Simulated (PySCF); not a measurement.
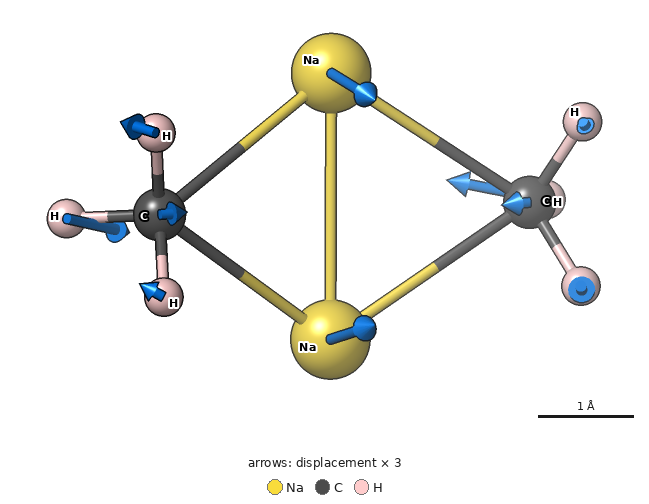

This is a relaxation of C₂H₆Na₂. The starting structure is drawn; blue arrows show the displacements, magnified 3 times. The two geometries are superimposed by the best rigid fit.

Style: ball-and-stick. Shown at a tilt.

The start comes from GFN2-xTB.

Level of theory: PBE0-D3(BJ)/def2-SVP geometry optimisation, gas phase (PySCF). 

What happened in the run?

The largest moves after the best rigid fit, 0.36 Å, are those of H atoms. By element the largest moves are H 0.36 Å, Na 0.35 Å, C 0.11 Å. Among the contacts that change: C–Na 2.625 → 2.468 Å, Na–Na 2.808 → 2.660 Å, C–H 1.095 → 1.113 Å. Bond angles that change, for instance: Na–C–H 135.0° → 142.7°, Na–C–H 137.9° → 145.0°, Na–C–H 114.7° → 108.9°. The energy falls by 17.7 kJ/mol in 10 geometry steps. The largest force component goes from 1.2 to 0.0068 eV/Å.

Run time: the PBE0-D3(BJ)/def2-SVP geometry optimisation behind this (10 atoms in its input) needed 28 s of wall time on one thread (processor not recorded).
